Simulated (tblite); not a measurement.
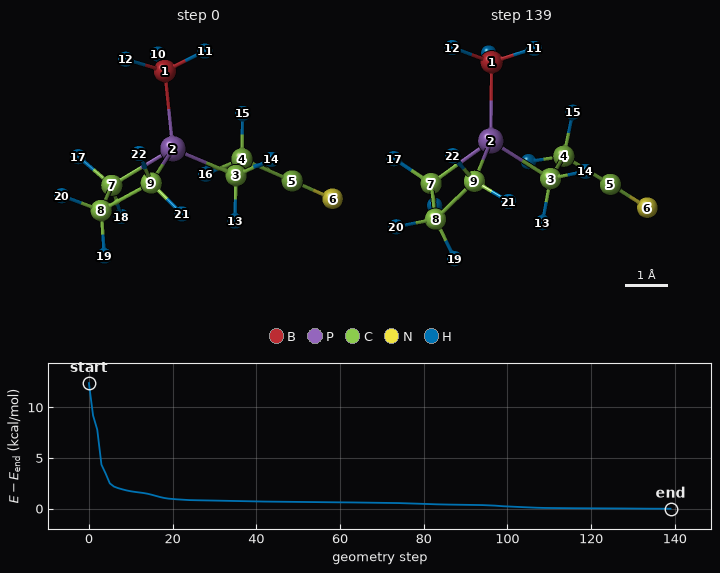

First and last geometry of a relaxation of C₆H₁₃BNP, with the history of the run. The picture is a ball-and-stick view, seen from a free direction.

Computed with GFN2-xTB geometry optimisation, gas phase in tblite. 

Read the history and describe the run.

Answer. It converged. The largest move after the best rigid fit is that of H20, 0.81 Å. By element the largest moves are H 0.81 Å, C 0.36 Å, N 0.33 Å, B 0.28 Å, P 0.23 Å. Near-neighbour distances that change, for instance: P2–C9 1.793 → 1.861 Å, P2–C7 1.810 → 1.861 Å, P2–C3 1.819 → 1.852 Å, C4–H16 1.125 → 1.095 Å. Bond angles that change, for instance: C3–P2–C9 114.5° → 102.2°, B1–P2–C9 114.6° → 125.7°, C3–P2–C7 113.8° → 103.3°. Over 139 geometry steps the energy falls by 12.4 kcal/mol. Cost: 0.69 s on 1 thread of AMD EPYC 9R45 (shared host).
